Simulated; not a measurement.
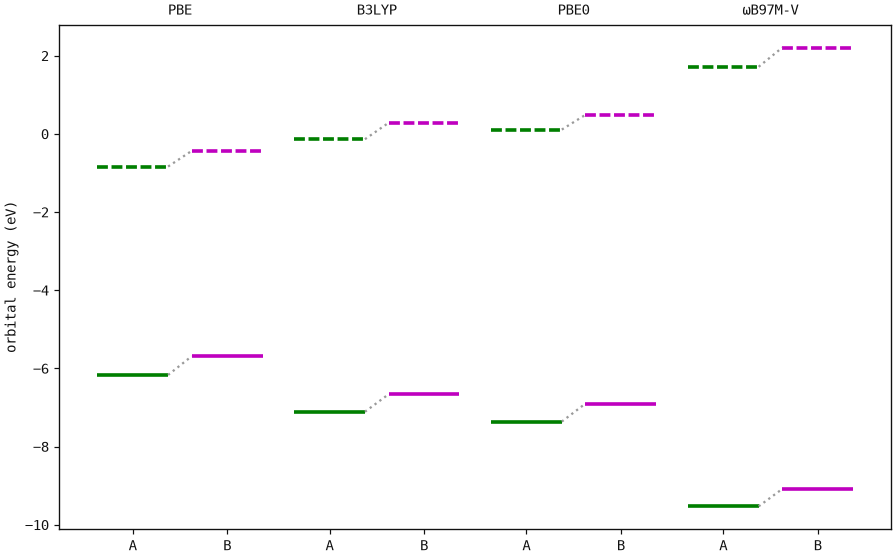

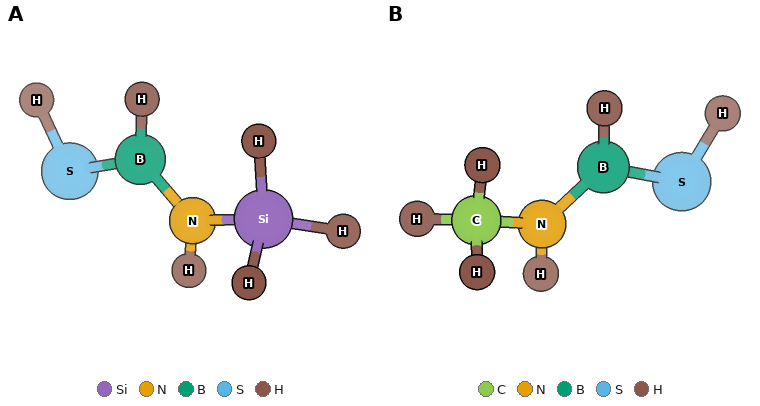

One change: A, BSiNH₆S (SMILES [SiH3]NBS), becomes B, CH₆BNS (SMILES CNBS). SiH₃ on N is replaced by CH₃. HOMO (solid) and LUMO (dashed) computed in def2-TZVPP at PBE0-D4/def2-TZVP geometries, both minima by their frequencies, gas phase. Empty levels above zero depend strongly on the basis.

What does the change do to HOMO and LUMO?

PBE: the HOMO rises by 0.48 eV, the LUMO rises by 0.40 eV, and the separation goes from 5.33 to 5.25 eV. B3LYP: the HOMO rises by 0.45 eV, the LUMO rises by 0.42 eV, and the separation goes from 6.97 to 6.94 eV. PBE0: the HOMO rises by 0.46 eV, the LUMO rises by 0.38 eV, and the separation goes from 7.47 to 7.39 eV. ωB97M-V: the HOMO rises by 0.44 eV, the LUMO rises by 0.49 eV, and the separation goes from 11.25 to 11.29 eV.

Do the functionals agree on the effect?

They agree on the direction for both levels; the HOMO shift lies between 0.44 and 0.48 eV and the LUMO shift between 0.38 and 0.49 eV, while the separations themselves differ by up to 6.0 eV between functionals.

Caveats: one conformer of each flexible molecule.
